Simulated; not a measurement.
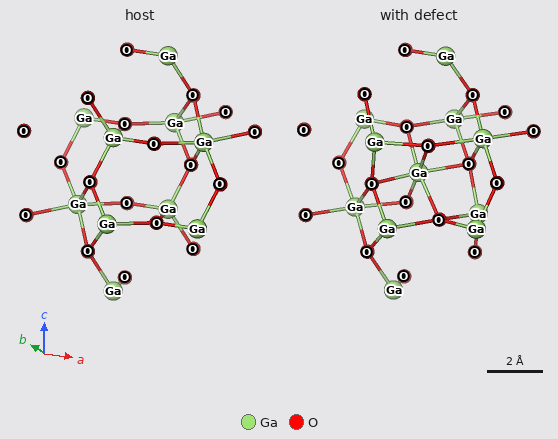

Left: perfect Ga₂O₃. Right: the same region with one point defect, after relaxing the atoms in a supercell of 120 sites. The picture is a ball-and-stick view of the atoms within 4.6 Å of one point, in a slice 5.0 Å thick across the line of sight, seen slightly off an axis.

These are results of DFT, PBEsol, PAW, plane waves, not measurements. Set-up: plane-wave cutoff 420 eV; k-point mesh 1 × 1 × 1; mesh shifted by (0.25, 0.25, 0.25); no spin polarisation. Fermi-Dirac smearing of 0.01 eV. A uniform background neutralises the charged cell. The axes drawn are those of the host's conventional cell.

What kind of defect was made?

An extra gallium atom is put between the host's atoms (an interstitial).

The charge state of the cell is +1.

What does the relaxation do around it?

The Ga atom starts with 2 Ga at 1.86 Å, 4 O at 1.86 to 2.02 Å around its place and ends with 6 O at 1.91 to 2.13 Å. Of the host's atoms, a gallium atom moves furthest from its site, by 1.19 Å. The Ga atom itself moves 0.31 Å from where it was put.

Limits of the set-up: the cell is charged, on a uniform background, and energies carry no finite-size correction.

Time and hardware: the run behind this (121 atoms in its input, 3 SCF iterations) took 12 s (wall time) on one NVIDIA GB200 GPU, with 8 threads of Arm Neoverse V2. The command was `dft run in.yaml --threads 8 --pin off --max-ram 118750MiB --runs-dir r --events-out ev --progress --plain --backend cuda --devices 0, --max-vram 170GiB`. The machine was shared, and the program was a development build.
